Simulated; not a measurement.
# Lattice dynamics of BiN (model cell, started as rocksalt type)

Aim: the vibrations of BiN (model cell, started as rocksalt type), their spectra, and whether the structure is stable.

Main program and level: unnamed code; DFT LDA, scalar-relativistic, plane waves, PAW.

The structure was built from a prototype and need not be the compound's stable phase.

### Step 1. Set-up

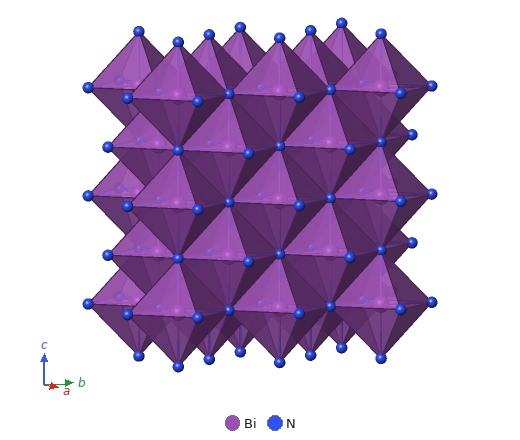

The cell as given, slightly off an axis (bismuth purple, nitrogen blue). 1×2×2 cells are drawn. This picture shows the conventional cell, with its axes. Some periodic images of atoms are drawn too.

As a file:

```cif
data_structure
_symmetry_space_group_name_H-M 'P 1'
_symmetry_Int_Tables_number 1
_cell_length_a 3.5214
_cell_length_b 3.5214
_cell_length_c 3.5214
_cell_angle_alpha 60.000
_cell_angle_beta 60.000
_cell_angle_gamma 60.000
_cell_volume 30.88
loop_
_atom_site_label
_atom_site_type_symbol
_atom_site_fract_x
_atom_site_fract_y
_atom_site_fract_z
_atom_site_occupancy
Bi1 Bi 0.00000 0.00000 0.00000 1
N2 N 0.50000 0.50000 0.50000 1
```

### Step 2. Bringing the structure to rest, k-mesh 8×8×8

Harmonic phonons are second derivatives at a point where the forces vanish, and they are wanted at zero stress, so atoms and cell are relaxed first.

Contents of input.yaml:

```yaml
crystal:
  lattice:
    - [0.0, 2.49, 2.49]
    - [2.49, 0.0, 2.49]
    - [2.49, 2.49, 0.0]
  atoms:
    - { symbol: Bi, position: [0.0, 0.0, 0.0] }
    - { symbol: "N", position: [0.5, 0.5, 0.5] }
kpoints:
  mp_grid: { grid: [8, 8, 8] }
hamiltonian:
  xc: lda
scf:
  occupations: { method: gaussian, width: 0.02 }
output:
  forces: true
  stress: true
  eigenvalues: true
  write_density: true
  write_potential: true
  elf: true
  volumetric_format: npy
relax:
  adjacent_minimum: "off"
  f_tol: 0.005
  max_steps: 80
  cell: { stress_tol: 0.05 }
```

Command:

```console
> dft run input.yaml --threads 8 --pin off --max-ram 14336MiB --backend cpu --events-out ev --progress --plain --runs-dir out
```

Numbers of over 12 decimals in the logs are rounded to 6 here.

Log:

```text
Engine: dft, aarch64-unknown-linux-gnu
Pseudopotentials: kind: paw
Pseudopotential: Bi, paw, valence charge 15, recommended cutoff 420 eV (normal), Bi.paw
Pseudopotential: N, paw, valence charge 5, recommended cutoff 420 eV (normal), N.paw
Functional definition: SPW92
  exchange = slater_x
  correlation = pw_c
Crystal: 2 atoms, lattice volume = 30.876 Å³
Basis set: ecut = 420 eV, 609 PW (Γ)
Bands: 14, of which v1, the nominal top of the filled ones, is band 10 counted from 1 (9 counted from 0)
Symmetry: 48 space group operations
Space group: Fm-3m (ITA 225), of the structure as read, at distance tolerance 3.1e-5 Å
k-points: 29 of 512
Non-local potential: Bi, projectors of the file, l = 0: 2, l = 1: 2, l = 2: 2, l = 3: 2
Non-local potential: N, projectors of the file, l = 0: 2, l = 1: 2, l = 2: 1
PAW form: soft (Blöchl's): semilocal exchange-correlation on the pseudo side does not see the compensation charge
PAW frozen core: Bi, regenerated for the run's functional, and the local potential with it (the file was generated under x = pbe(κ = 0.804, μ = 0.219515), c = pbe(β = 0.066725))
PAW frozen core: N, regenerated for the run's functional, and the local potential with it (the file was generated under x = pbe(κ = 0.804, μ = 0.219515), c = pbe(β = 0.066725))
PAW one-centre angular grid: Bi, 590 points (default); XC on 64 Gauss nodes
PAW one-centre angular grid: N, 110 points (default); XC on 64 Gauss nodes
Initial density: superposition of atomic densities (neutral atoms: chi_scale 0, normalization atom), corrected by the library's trained network
Initial wavefunctions: pseudopotential atomic-orbital guess
Functional: x = slater, c = lda
SCF iter   1: F=—  HF=-12458.377294 eV  |F-HF|=—  |Δ(HF+E_count)|=         —  Δρ=1.93e-2  dr2=1.50e-1  ethr=1.77e-3  ⟨swp⟩=5.8  Hψ=2086  notcnv=0
preconditioner: auto → none  [insulator: Δε(μ)=0.589 eV  Ē_g=19.934 eV  σ=0.020 eV  W_gap=1.00  n_scr=14 (ndim 8)  ℏωp=29.9 eV  f_vac=0.000  D(μ)=0.00/eV (n_scr^D=0)  ε∞_Penn≈3.2]
SCF iter   2: F=—  HF=-12458.350970 eV  |F-HF|=—  |Δ(HF+E_count)|=   2.63e-2  Δρ=8.39e-3  dr2=3.07e-2  ethr=7.49e-4  ⟨swp⟩=1.9  Hψ=706  notcnv=0
SCF iter   3: F=—  HF=-12458.344340 eV  |F-HF|=—  |Δ(HF+E_count)|=   6.63e-3  Δρ=1.03e-3  dr2=2.55e-4  ethr=1.53e-4  ⟨swp⟩=2.0  Hψ=556  notcnv=0
SCF iter   4: F=—  HF=-12458.344315 eV  |F-HF|=—  |Δ(HF+E_count)|=   2.56e-5  Δρ=1.77e-4  dr2=6.20e-6  ethr=1.27e-6  ⟨swp⟩=2.6  Hψ=672  notcnv=0
SCF iter   5: F=—  HF=-12458.344305 eV  |F-HF|=—  |Δ(HF+E_count)|=   9.21e-6  Δρ=3.25e-5  dr2=1.12e-7  ethr=3.10e-8  ⟨swp⟩=2.1  Hψ=629  notcnv=0
SCF iter   6: F=-12458.344305 eV  HF=-12458.344305 eV  |F-HF|=1.83e-9  |Δ(HF+E_count)|=   4.54e-8  Δρ=2.99e-6  dr2=1.73e-9  ethr=5.00e-10  ⟨swp⟩=9.9  Hψ=2938  notcnv=0
SCF 1 converged in 6 iterations: F = -12458.344305 eV  dr2 = 1.73e-9
  greatest PAW one-centre occupation: 0.991 electrons in one spin orbital (limit 2), on the Bi atom at site 0 (counted from 0), in its partial waves of l = 2
relax step   1: F+E_penalty+E_count = -12458.34430542 eV  Δ(F+E_penalty+E_count) = +0.000e0 eV  max|allowed force component| = 8.612e-30 eV/Å  Δτ_max = 0.0000 Å  P = +6.484 GPa  Ω = 30.876 Å³  (6 SCF iters, dr2 threshold 1.00e-7 eV, accepted)
Crystal: 2 atoms, lattice volume = 34.045 Å³
Basis set: ecut = 420 eV, 645 PW (Γ)
Initial density: handed on by an earlier stage of this run
Initial wavefunctions: those handed on with the density
iter 1 solved again at ethr=4.08e-4 eV; its pass at ethr=3.10e-3 eV (dr2=8.15e-2 eV) is discarded
SCF iter   1: F=—  HF=-12458.329181 eV  |F-HF|=—  |Δ(HF+E_count)|=         —  Δρ=1.38e-2  dr2=8.15e-2  ethr=4.08e-4  ⟨swp⟩=1.0  Hψ=2852  notcnv=0
preconditioner: auto → none  [insulator: Δε(μ)=0.587 eV  Ē_g=19.392 eV  σ=0.020 eV  W_gap=1.00  n_scr=14 (ndim 8)  ℏωp=28.5 eV  f_vac=0.000  D(μ)=0.00/eV (n_scr^D=0)  ε∞_Penn≈3.2]
SCF iter   2: F=—  HF=-12458.315433 eV  |F-HF|=—  |Δ(HF+E_count)|=   1.37e-2  Δρ=5.53e-3  dr2=1.47e-2  ethr=4.08e-4  ⟨swp⟩=2.0  Hψ=498  notcnv=0
SCF iter   3: F=—  HF=-12458.312782 eV  |F-HF|=—  |Δ(HF+E_count)|=   2.65e-3  Δρ=6.96e-4  dr2=1.15e-4  ethr=7.36e-5  ⟨swp⟩=2.1  Hψ=567  notcnv=0
SCF iter   4: F=—  HF=-12458.312775 eV  |F-HF|=—  |Δ(HF+E_count)|=   6.95e-6  Δρ=2.01e-4  dr2=1.38e-5  ethr=5.77e-7  ⟨swp⟩=2.1  Hψ=633  notcnv=0
SCF iter   5: F=—  HF=-12458.312773 eV  |F-HF|=—  |Δ(HF+E_count)|=   1.92e-6  Δρ=3.12e-5  dr2=2.04e-7  ethr=6.90e-8  ⟨swp⟩=2.2  Hψ=606  notcnv=0
SCF iter   6: F=-12458.312773 eV  HF=-12458.312773 eV  |F-HF|=2.65e-8  |Δ(HF+E_count)|=   2.06e-8  Δρ=1.04e-5  dr2=3.10e-8  ethr=1.00e-9  ⟨swp⟩=9.9  Hψ=2931  notcnv=0
SCF 2 converged in 6 iterations: F = -12458.312773 eV  dr2 = 3.10e-8
relax step   2: F+E_penalty+E_count = -12458.31277326 eV  Δ(F+E_penalty+E_count) = +3.153e-2 eV  max|allowed force component| = 1.735e-29 eV/Å  Δτ_max = 0.0000 Å  P = -7.748 GPa  Ω = 34.045 Å³  energy of the carried Pulay correction = -7.203e-3 eV  (6 SCF iters, dr2 threshold 2.00e-7 eV, rejected (line search))
Crystal: 2 atoms, lattice volume = 32.243 Å³
iter 1 solved again at ethr=1.02e-4 eV; its pass at ethr=3.10e-3 eV (dr2=2.04e-2 eV) is discarded
SCF iter   1: F=—  HF=-12458.369620 eV  |F-HF|=—  |Δ(HF+E_count)|=         —  Δρ=7.20e-3  dr2=2.02e-2  ethr=1.02e-4  ⟨swp⟩=1.0  Hψ=2772  notcnv=0
preconditioner: auto → none  [insulator: Δε(μ)=0.499 eV  Ē_g=19.693 eV  σ=0.020 eV  W_gap=1.00  n_scr=14 (ndim 8)  ℏωp=29.2 eV  f_vac=0.000  D(μ)=0.00/eV (n_scr^D=0)  ε∞_Penn≈3.2]
SCF iter   2: F=—  HF=-12458.366021 eV  |F-HF|=—  |Δ(HF+E_count)|=   3.60e-3  Δρ=2.82e-3  dr2=3.54e-3  ethr=1.01e-4  ⟨swp⟩=2.0  Hψ=504  notcnv=0
SCF iter   3: F=—  HF=-12458.365350 eV  |F-HF|=—  |Δ(HF+E_count)|=   6.70e-4  Δρ=3.67e-4  dr2=3.65e-5  ethr=1.77e-5  ⟨swp⟩=2.0  Hψ=533  notcnv=0
SCF iter   4: F=—  HF=-12458.365347 eV  |F-HF|=—  |Δ(HF+E_count)|=   3.32e-6  Δρ=1.08e-4  dr2=3.80e-6  ethr=1.83e-7  ⟨swp⟩=2.6  Hψ=687  notcnv=0
SCF iter   5: F=—  HF=-12458.365321 eV  |F-HF|=—  |Δ(HF+E_count)|=   2.62e-5  Δρ=1.20e-5  dr2=2.28e-8  ethr=1.90e-8  ⟨swp⟩=2.1  Hψ=529  notcnv=0
SCF iter   6: F=—  HF=-12458.365340 eV  |F-HF|=—  |Δ(HF+E_count)|=   1.96e-5  Δρ=2.39e-6  dr2=1.10e-9  ethr=1.14e-10  ⟨swp⟩=2.0  Hψ=555  notcnv=0
SCF iter   7: F=-12458.365340 eV  HF=-12458.365340 eV  |F-HF|=1.82e-12  |Δ(HF+E_count)|=  2.51e-10  Δρ=1.62e-7  dr2=3.93e-12  ethr=1.00e-12  ⟨swp⟩=5.2  Hψ=2224  notcnv=0
SCF 3 converged in 7 iterations: F = -12458.365340 eV  dr2 = 3.93e-12
relax step   3: F+E_penalty+E_count = -12458.36534036 eV  Δ(F+E_penalty+E_count) = -2.103e-2 eV  max|allowed force component| = 5.456e-30 eV/Å  Δτ_max = 0.0000 Å  P = -0.547 GPa  Ω = 32.243 Å³  energy of the carried Pulay correction = -3.196e-3 eV  (7 SCF iters, accepted)
[...]
relax step   4: F+E_penalty+E_count = -12458.36580744 eV  Δ(F+E_penalty+E_count) = -4.671e-4 eV  max|allowed force component| = 4.076e-30 eV/Å  Δτ_max = 0.0000 Å  P = -0.009 GPa  Ω = 32.128 Å³  energy of the carried Pulay correction = -2.931e-3 eV  (6 SCF iters, dr2 threshold 2.00e-7 eV, accepted)
[...]
relax step   5: F+E_penalty+E_count = -12458.36930433 eV  Δ(F+E_penalty+E_count) = -3.497e-3 eV  max|allowed force component| = 4.602e-30 eV/Å  Δτ_max = 0.0000 Å  P = +0.135 GPa  Ω = 32.128 Å³  stress off target by 1.35e-1 GPa  SCF on the basis re-selected at this cell (its energy is not comparable with the rows above)  (6 SCF iters)
[...]
relax step   6: F+E_penalty+E_count = -12458.36924996 eV  Δ(F+E_penalty+E_count) = +5.437e-5 eV  max|allowed force component| = 2.393e-29 eV/Å  Δτ_max = 0.0000 Å  P = +0.002 GPa  Ω = 32.157 Å³  energy of the carried Pulay correction = -6.667e-5 eV  (6 SCF iters, accepted)
iter 1 solved again at ethr=1.23e-7 eV; its pass at ethr=3.10e-3 eV (dr2=2.46e-5 eV) is discarded
SCF iter   1: F=—  HF=-12458.369262 eV  |F-HF|=—  |Δ(HF+E_count)|=         —  Δρ=2.12e-6  dr2=1.74e-10  ethr=1.23e-7  ⟨swp⟩=3.1  Hψ=3396  notcnv=0
eigensolver tolerance schedule: the retry pair's looser diagonalisation over-reported the residual by 141341.53 of it (diagonalisation noise at an unbounded share of the residual, at the tolerance the schedule requests for it); recorded, not acted on — ethr = c·dr2/N_el stays at c = 1.0e-1
SCF iter   2: F=—  HF=-12458.369280 eV  |F-HF|=—  |Δ(HF+E_count)|=   1.77e-5  Δρ=1.49e-6  dr2=2.18e-10  ethr=1.00e-12  ⟨swp⟩=4.0  Hψ=1127  notcnv=0
iter 3 did not close the SCF: its close was put off for the readings that it lacked (scf_convergence_deferred on its scf_iter line)
SCF iter   3: F=-12458.369280 eV  HF=-12458.369280 eV  |F-HF|=5.46e-12  |Δ(HF+E_count)|=  2.36e-11  Δρ=4.45e-7  dr2=1.14e-11  ethr=1.00e-12  ⟨swp⟩=2.6  Hψ=631  notcnv=0
iter 4 did not close the SCF: its close was put off for the readings that it lacked (scf_convergence_deferred on its scf_iter line)
SCF iter   4: F=-12458.369280 eV  HF=-12458.369280 eV  |F-HF|=1.82e-12  |Δ(HF+E_count)|=  1.27e-11  Δρ=7.76e-8  dr2=1.16e-12  ethr=1.00e-12  ⟨swp⟩=1.0  Hψ=406  notcnv=0
iter 5 did not close the SCF: its close was put off for the readings that it lacked (scf_convergence_deferred on its scf_iter line)
SCF iter   5: F=-12458.369280 eV  HF=-12458.369280 eV  |F-HF|=3.64e-12  |Δ(HF+E_count)|=  3.64e-12  Δρ=3.79e-8  dr2=2.63e-13  ethr=1.00e-12  ⟨swp⟩=1.0  Hψ=406  notcnv=0
iter 6 did not close the SCF: its close was put off for the readings that it lacked (scf_convergence_deferred on its scf_iter line)
SCF iter   6: F=-12458.369280 eV  HF=-12458.369280 eV  |F-HF|=3.64e-12  |Δ(HF+E_count)|=  1.82e-12  Δρ=2.08e-8  dr2=8.06e-14  ethr=1.00e-12  ⟨swp⟩=1.0  Hψ=406  notcnv=0
SCF iter   7: F=-12458.369280 eV  HF=-12458.369280 eV  |F-HF|=1.82e-12  |Δ(HF+E_count)|=  1.82e-12  Δρ=8.17e-9  dr2=1.23e-14  ethr=1.00e-12  ⟨swp⟩=2.9  Hψ=1253  notcnv=0
SCF 7 converged in 7 iterations: F = -12458.369280 eV  dr2 = 1.23e-14
relax step   7: F+E_penalty+E_count = -12458.36927950 eV  Δ(F+E_penalty+E_count) = -2.954e-5 eV  max|allowed force component| = 2.209e-29 eV/Å  Δτ_max = 0.0000 Å  P = +0.003 GPa  Ω = 32.157 Å³  stress off target by 3.01e-3 GPa  SCF on the basis re-selected at this cell (its energy is not comparable with the rows above)  (7 SCF iters)
basis re-selected at this cell: Δ(F+E_penalty+E_count) = -2.954e-5 eV, ΔP = +0.001 GPa vs the last step (what re-selecting the basis moved, of the pressure what is left beyond the Pulay correction that the steps carried, after the strain that the cell walked since its last selection, with what the two solves' SCF thresholds leave and, on support functions, any second-order correction that the steps lacked; it is no m [...]
SCF converged after 7 iterations
Free energy (F): -12458.369280 eV
Harris-Foulkes:  -12458.369280 eV  (|F-HF|=1.82e-12)
Internal energy: -12458.369280 eV  (E = F + TS)
E sigma→0 (E₀):  -12458.369280 eV
Fermi energy:    13.627091 eV
--- Per-component energies (eV) ---
  E_band       = -24.569576
  E_kinetic    = 429.734487
  E_local      = -1368.797347  (includes V_loc(G=0)·N_el)
  E_nonlocal   = 614.280004
  E_hartree    = 414.995789
  E_xc         = -211.191546
  E_vxc        = -222.033034  (∫ρ·V_xc dr)
  E_paw        = -10469.470064  (= ΣΔE_a)
  E_vpaw       = -307.744829  (= ΣTr[D̂ρ^β])
  E_aug_tail   = -0.000434  (compensation charges beyond the density's cutoff)
  E_ewald      = -1867.995326
  E_core_change = 0.075159  (= ΣΔE_core)
  E_smearing   = -0.000000  (= −TS)
  E_closure    = -0.000000  (closes the sum)
  Σ components = -12458.369280   (vs F -12458.369280, Δ=0.00e0)
--- Forces (eV/Å), atoms counted from 1 ---
  atom   1  Bi    -0.00000000     0.00000000    -0.00000000
  atom   2  N      0.00000000    -0.00000000     0.00000000
  max |Σ_I F_I| component: 4.00e-29 eV/Å
--- Stress (GPa, compression-positive) ---
        0.003006      -0.000000      -0.000000
       -0.000000       0.003006      -0.000000
       -0.000000      -0.000000       0.003006
  P = ⅓ Tr σ = 0.0030 GPa (0.030 kbar)
--- Band table (eV; the first three rows and the last of 29) ---
  k-point 0: bands = [... 6 lower, 6.6278, 11.1880, 11.1880, 11.1880, 20.0922, 20.0922, 20.0922, 22.4262]
  k-point 1: bands = [... 6 lower, 5.9869, 11.2570, 11.2570, 11.5865, 18.3072, 19.2627, 19.2627, 21.6348]
  k-point 2: bands = [... 6 lower, 4.5264, 11.4530, 11.4530, 12.2636, 16.0512, 17.7878, 17.7878, 21.6112]
  k-point 28: bands = [... 6 lower, 3.2460, 7.6339, 7.6339, 12.8988, 15.9497, 18.0692, 18.0692, 24.1198]
--- Relaxed structure (5 steps of the walk, 4 accepted, 2 SCFs on fresh bases) ---
  F+E_penalty+E_count = -12458.36927950 eV   max|allowed force component| = 2.209e-29 eV/Å   (the final SCF, on the basis selected at the relaxed cell)
  cell:  # Å, volume = 32.1565 Å³
    - [0, 2.523944, 2.523944]
    - [2.523944, 0, 2.523944]
    - [2.523944, 2.523944, 0]
  atoms:
    - { symbol: Bi, position: [0, 0, 0] }
    - { symbol: N, position: [0.500000, 0.500000, 0.500000] }
```

Elapsed: 1.6 s, on 8 threads of Arm Neoverse V2, shared host; peak memory 0.38 GiB; 7.3 s of CPU time.

Step by step:

| step | energy less that of the first step (eV) | largest force component (eV/Å) | pressure (GPa) | volume (Å³) |
| --- | --- | --- | --- | --- |
| 1 | 0.0000 | 0.0000 | 6.48 | 30.88 |
| 2 | 0.0315 | 0.0000 | -7.75 | 34.04 |
| 3 | -0.0210 | 0.0000 | -0.55 | 32.24 |
| 4 | -0.0215 | 0.0000 | -0.01 | 32.13 |
| 5* | -0.0250 | 0.0000 | 0.13 | 32.13 |
| 6 | -0.0249 | 0.0000 | 0.00 | 32.16 |
| 7* | -0.0250 | 0.0000 | 0.00 | 32.16 |

Relaxation steps marked * repeat the geometry before them on a plane-wave basis chosen anew for their cell, so energy and pressure can jump there. Relaxation step 2 was tried and not accepted.

Forces are held to the 48 operations that the run works with; a distortion that breaks them can't arise in this run.

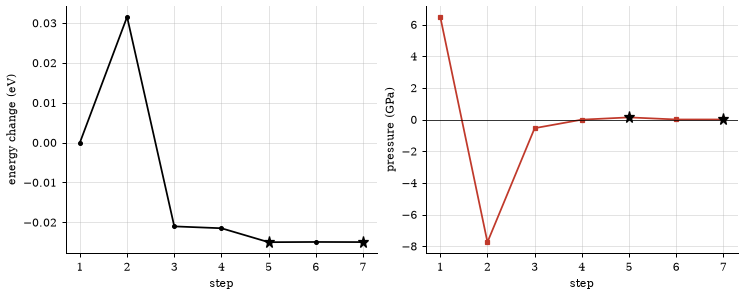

Energy and pressure along the relaxation. Stars mark steps on a basis chosen anew.

| conventional cell, symmetrised | before | after | change |
| --- | --- | --- | --- |
| a (Å) | 4.980 | 5.048 | +1.4 % |
| b (Å) | 4.980 | 5.048 | +1.4 % |
| c (Å) | 4.980 | 5.048 | +1.4 % |
| volume (Å³/atom) | 15.44 | 16.08 | +4.1 % |

The relaxed structure:

```xyz
2
Lattice="0.0000 2.5239 2.5239 2.5239 0.0000 2.5239 2.5239 2.5239 0.0000" Properties=species:S:1:pos:R:3 pbc="T T T"
Bi    0.0000    0.0000    0.0000
N     2.5239    2.5239    2.5239
```

This step gave:

| Item | Value |
| --- | --- |
| pressure | 0.003006 GPa |
| gap on the k-mesh | 0.5126 eV |
| volume per atom | 16.08 Å³ |
| direct gap on mesh | 0.5126 eV |

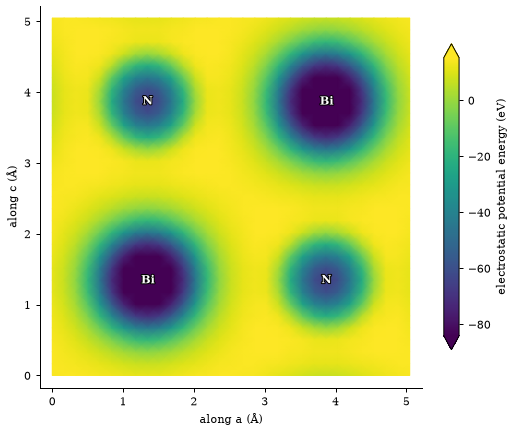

Electrostatic potential energy in the ac plane of the conventional cell at fractional y = 0.000, with atoms of Bi and N within 0.2 Å of it. With pseudopotentials it is smooth inside the atoms' cores, unlike the true potential. The map starts off the cell's origin, so that atoms lie inside it.

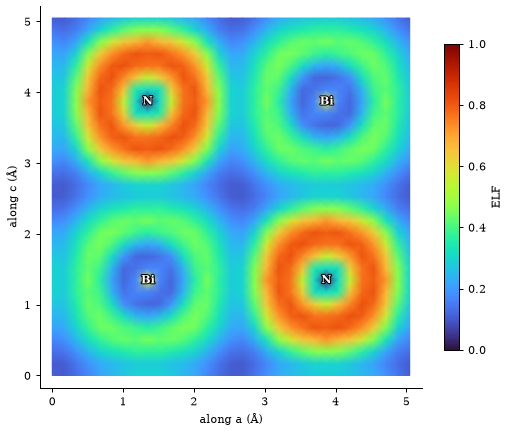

ELF in the ac plane of the conventional cell at fractional y = 0.000, with atoms of Bi and N within 0.2 Å of it. It is the smooth field of the valence electrons, not physical close to the nuclei. The map starts off the cell's origin, so that atoms lie inside it.

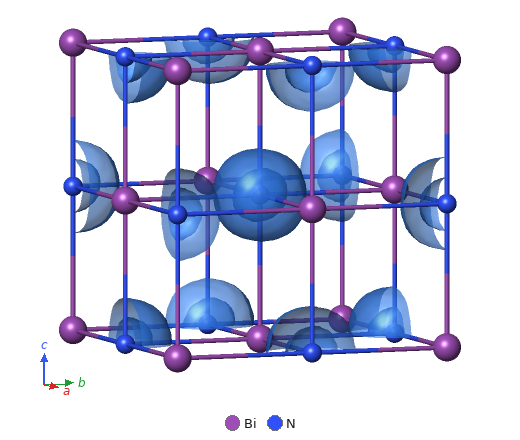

Surface of ELF = 0.73.

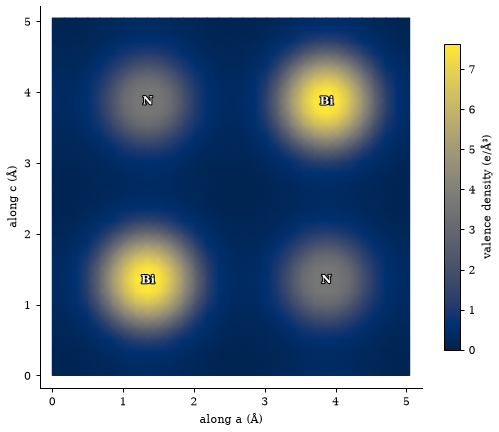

Valence density in the ac plane of the conventional cell at fractional y = 0.000, with atoms of Bi and N within 0.2 Å of it. It is the smooth field of the valence electrons, not physical close to the nuclei. The map starts off the cell's origin, so that atoms lie inside it.

In this step the volume went from 15.44 to 16.08 Å³/atom.

### Step 3. Relaxation, k-mesh 10×10×10

The relaxation is repeated from its end, on the mesh and smearing that suit the cell and gap now reached.

input.yaml, the sections that differ from step 2:

```yaml
crystal:
  lattice:
    - [0.0, 2.5239439741, 2.5239439741]
    - [2.5239439741, 0.0, 2.5239439741]
    - [2.5239439741, 2.5239439741, 0.0]
  atoms:
    - { symbol: Bi, position: [0.0, 0.0, 0.0] }
    - { symbol: "N", position: [0.5, 0.5, 0.5] }
kpoints:
  mp_grid: { grid: [10, 10, 10] }
output:
  forces: true
  stress: true
  eigenvalues: true
# hamiltonian, scf, relax: as in step 2
```

Log:

```text
[...]
Crystal: 2 atoms, lattice volume = 32.157 Å³
Basis set: ecut = 420 eV, 609 PW (Γ)
Bands: 14, of which v1, the nominal top of the filled ones, is band 10 counted from 1 (9 counted from 0)
Symmetry: 48 space group operations
[...]
k-points: 47 of 1000
[...]
k-point 46: bands = [... 6 lower, 3.3773, 7.2259, 8.0989, 12.3851, 16.5213, 17.9795, 18.2322, 22.8451]
--- Relaxed structure (3 steps of the walk, 2 accepted, 1 SCFs on fresh bases) ---
[...]
cell:  # Å, volume = 32.1288 Å³
    - [0, 2.523218, 2.523218]
    - [2.523218, 0, 2.523218]
    - [2.523218, 2.523218, 0]
  atoms:
    - { symbol: Bi, position: [0, 0, 0] }
    - { symbol: N, position: [0.500000, 0.500000, 0.500000] }
[key lines of the parts left out:]
SCF converged after 8 iterations
Free energy (F): -12458.357680 eV
Fermi energy:    13.628003 eV
P = ⅓ Tr σ = -0.0035 GPa (-0.035 kbar)
```

The job ended after 1.1 s (8 threads; peak memory 0.39 GiB).

Little changed from the start: no atom moved by 0.005 Å and no cell edge by 0.1 %.

Numbers from this step:

```yaml
pressure: -0.003495 GPa
gap_on_the_k_mesh: 0.1910 eV
volume_per_atom: 16.06 Å³
direct_gap_on_mesh: 0.2149 eV
```

In this step the volume went from 16.08 to 16.06 Å³/atom.

(Continued in part 2 of 3.)

[Logs are printed without paths, hosts, clocks, repeated set-up lines and the standing remarks that a program may print on its own settings, such as how far it seeks lower states.]

[Hosts, paths, dates, database ids (printed as entryN), source tags and the programs' standing remarks are cut or masked in the printed files.]
